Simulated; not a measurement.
## Geometry relaxation, with input and output: F₂

F₂, computed with RKS PBE-D4/aug-cc-pVTZ.

Figures and captions count atoms from 1; the log counts them from 0 in places.

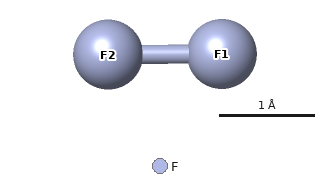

**Figure 1.** The input geometry (ball-and-stick view, seen on its broad side; atoms are numbered from 1 in the order of the input). Bond lengths as drawn: F–F 1.20 Å.

**Input**
```yaml
crystal:
  periodic: [false, false, false]
  atoms:
    - { symbol: F, position_ang: [0.0, 0.0, 0.0] }
    - { symbol: F, position_ang: [1.2, 0.0, 0.0] }
basis:
  gaussian: { orbitals: aug-cc-pVTZ }
hamiltonian:
  xc: pbe
  dispersion: d4
output:
  forces: true
relax:
  f_tol: 0.003
  max_steps: 120
```

Hardware: 1 thread of Arm Neoverse V2, 24 GiB of memory available, shared host.

Launch command:
```bash
dft run input.yaml --threads 1 --pin off --max-ram 2560MiB --backend cpu --events-out ev --progress --plain --runs-dir out
```

**What the program printed**
```
The last accepted step is kept in [file] (removed where the run ends without a failure and the disk answers)
Engine: dft, aarch64-unknown-linux-gnu
Functional definition: PBE
  parameter kappa = 0.804
  parameter beta = 0.06672455060314922
  exchange = pbe_x(kappa = kappa, mu = beta*pi^2/3)
  correlation = pbe_c(beta = beta)
412 factors; their error is unknown
mean field evaluation 1: about -5424.6269 eV, gradient 2.2e1 eV
mean field evaluation 2: about -5424.8193 eV, gradient 1.6e1 eV
mean field evaluation 4: about -5425.1182 eV, gradient 6.0e-1 eV
mean field evaluation 8: about -5425.1065 eV, gradient 1.4e-4 eV
mean field -5425.10645016 eV, -199.3689847742 hartree, gradient 2.5e-6 eV, S^2 0.000000; 0 other end points of the search recorded, 0 dependent functions left out
the calculation of the forces begins
reference -5425.10648863 eV, -199.3689861878 hartree; 9, 9 occupied and 83, 83 virtual orbitals, 412 factors
relax step   1: F+E_penalty+E_count = -5425.11164602 eV  Δ(F+E_penalty+E_count) = +0.000e0 eV  max|allowed force component| = 1.463e1 eV/Å  Δτ_max = 0.0000 Å  (24 SCF iters, accepted)
these checks for a lower state are left out or cut short: starts, cluster_reference, orbital_swaps, neighbouring_geometries, increment
412 factors; their error is unknown
mean field evaluation 16: about -5426.2675 eV, gradient 2.6e-1 eV
mean field -5426.25685944 eV, -199.4112615355 hartree, gradient 2.4e-5 eV, S^2 0.000000; 0 other end points of the search recorded, 0 dependent functions left out
the calculation of the forces begins
reference -5426.25689847 eV, -199.4112629699 hartree; 9, 9 occupied and 83, 83 virtual orbitals, 412 factors
relax step   2: F+E_penalty+E_count = -5426.26204797 eV  Δ(F+E_penalty+E_count) = -1.150e0 eV  max|allowed force component| = 3.196e0 eV/Å  Δτ_max = 0.0703 Å  (30 SCF iters, accepted)
these checks for a lower state are left out or cut short: starts, cluster_reference, orbital_swaps, neighbouring_geometries, increment
412 factors; their error is unknown
mean field -5426.35339208 eV, -199.4148090443 hartree, gradient 2.4e-5 eV, S^2 0.000000; 0 other end points of the search recorded, 0 dependent functions left out
the calculation of the forces begins
reference -5426.35343128 eV, -199.4148104851 hartree; 9, 9 occupied and 83, 83 virtual orbitals, 412 factors
relax step   3: F+E_penalty+E_count = -5426.35857711 eV  Δ(F+E_penalty+E_count) = -9.653e-2 eV  max|allowed force component| = 9.493e-1 eV/Å  Δτ_max = 0.0239 Å  (25 SCF iters, accepted)
these checks for a lower state are left out or cut short: starts, cluster_reference, orbital_swaps, neighbouring_geometries, increment
412 factors; their error is unknown
mean field evaluation 32: about -5426.3720 eV, gradient 1.8e0 eV
mean field -5426.36495900 eV, -199.4152341210 hartree, gradient 2.2e-5 eV, S^2 0.000000; 0 other end points of the search recorded, 0 dependent functions left out
the calculation of the forces begins
reference -5426.36499829 eV, -199.4152355649 hartree; 9, 9 occupied and 83, 83 virtual orbitals, 412 factors
relax step   4: F+E_penalty+E_count = -5426.37014184 eV  Δ(F+E_penalty+E_count) = -1.156e-2 eV  max|allowed force component| = 5.414e-2 eV/Å  Δτ_max = 0.0133 Å  (26 SCF iters, accepted)
these checks for a lower state are left out or cut short: starts, cluster_reference, orbital_swaps, neighbouring_geometries, increment
412 factors; their error is unknown
mean field -5426.36479482 eV, -199.4152280876 hartree, gradient 2.2e-5 eV, S^2 0.000000; 0 other end points of the search recorded, 0 dependent functions left out
the calculation of the forces begins
reference -5426.36483410 eV, -199.4152295310 hartree; 9, 9 occupied and 83, 83 virtual orbitals, 412 factors
relax step   5: F+E_penalty+E_count = -5426.36997809 eV  Δ(F+E_penalty+E_count) = +1.638e-4 eV  max|allowed force component| = 1.209e-1 eV/Å  Δτ_max = 0.0025 Å  (26 SCF iters, rejected (line search))
these checks for a lower state are left out or cut short: starts, cluster_reference, orbital_swaps, neighbouring_geometries, increment
412 factors; their error is unknown
mean field -5426.36500100 eV, -199.4152356644 hartree, gradient 2.2e-5 eV, S^2 0.000000; 0 other end points of the search recorded, 0 dependent functions left out
the calculation of the forces begins
reference -5426.36504029 eV, -199.4152371082 hartree; 9, 9 occupied and 83, 83 virtual orbitals, 412 factors
relax step   6: F+E_penalty+E_count = -5426.37018397 eV  Δ(F+E_penalty+E_count) = -4.213e-5 eV  max|allowed force component| = 6.016e-5 eV/Å  Δτ_max = 0.0008 Å  (26 SCF iters, accepted)
412 factors; their error is unknown
mean field evaluation 64: about -5426.2046 eV, gradient 1.2e1 eV
```

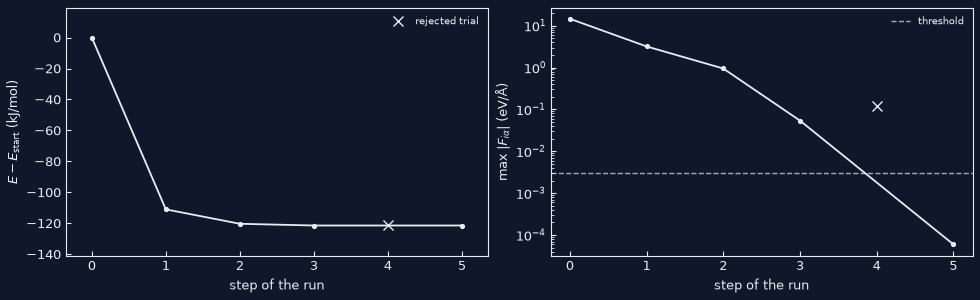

**Figure 2.** Progress of the relaxation, step by step (the first geometry is step 0 here and step 1 in the log).

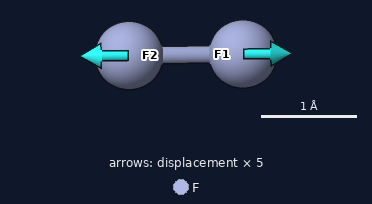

**Figure 3.** The starting structure with the displacements as teal arrows, magnified 5 times (ball-and-stick view, seen at a tilt). The two geometries are laid on each other by the best rigid fit. The largest moves after the best rigid fit, 0.11 Å, are those of F1 and F2. Distances before and after: F1–F2 1.200 → 1.413 Å. The energy falls by 121.4 kJ/mol in 5 geometry steps. The largest force component goes from 15 to under 0.0001 eV/Å. The line search rejected the trial step at point 4 (counted from 0) and went back. (Atoms are counted from 1 in the order of the input.)

```
mean field -5426.36500100 eV, -199.4152356644 hartree, gradient 2.2e-5 eV, S^2 0.000000; 1 other end points of the search recorded, 0 dependent functions left out
the calculation of the forces begins
reference -5426.36504029 eV, -199.4152371082 hartree; 9, 9 occupied and 83, 83 virtual orbitals, 412 factors
Total energy: -5426.37022326 eV, -199.4154275789 hartree
Atom 0 at    -0.106707    -0.000000     0.000000 Å, force     0.000060     0.000000    -0.000000 eV/Å
Atom 1 at     1.306707     0.000000    -0.000000 Å, force    -0.000060    -0.000000     0.000000 eV/Å
Dipole moment:    -0.000000    -0.000000    -0.000000 e Å
```

**Trajectory as extended XYZ (Å, eV, eV/Å), 6 frames, from step=1 to step=6**
```
2
Properties=species:S:1:pos:R:3:forces:R:3 step=1 energy=-5425.11165
F     0.0000    0.0000    0.0000  -14.6251   0.0000   0.0000
F     1.2000    0.0000    0.0000   14.6251   0.0000   0.0000
2
Properties=species:S:1:pos:R:3:forces:R:3 step=2 energy=-5426.26205
F    -0.0703    0.0000    0.0000   -3.1958   0.0000   0.0000
F     1.2703    0.0000    0.0000    3.1958   0.0000   0.0000
2
Properties=species:S:1:pos:R:3:forces:R:3 step=3 energy=-5426.35858
F    -0.0942    0.0000    0.0000   -0.9493   0.0000   0.0000
F     1.2942    0.0000    0.0000    0.9493   0.0000   0.0000
2
Properties=species:S:1:pos:R:3:forces:R:3 step=4 energy=-5426.37014
F    -0.1075    0.0000    0.0000    0.0541   0.0000   0.0000
F     1.3075    0.0000    0.0000   -0.0541   0.0000   0.0000
2
Properties=species:S:1:pos:R:3:forces:R:3 step=5 energy=-5426.36998 accepted=F
F    -0.1050    0.0000    0.0000   -0.1209   0.0000   0.0000
F     1.3050    0.0000    0.0000    0.1209   0.0000   0.0000
2
Properties=species:S:1:pos:R:3:forces:R:3 step=6 energy=-5426.37018
F    -0.1067    0.0000    0.0000    0.0001   0.0000   0.0000
F     1.3067    0.0000    0.0000   -0.0001   0.0000   0.0000
```

**Results in brief**

```csv
quantity,value
outcome,converged
total energy,−5426.3702 eV
mean-field energy,−5426.3650 eV
largest force (length of the vector) at the end,under 0.001 eV/Å
wall time,3.7 s
peak memory,0.1 GiB
```
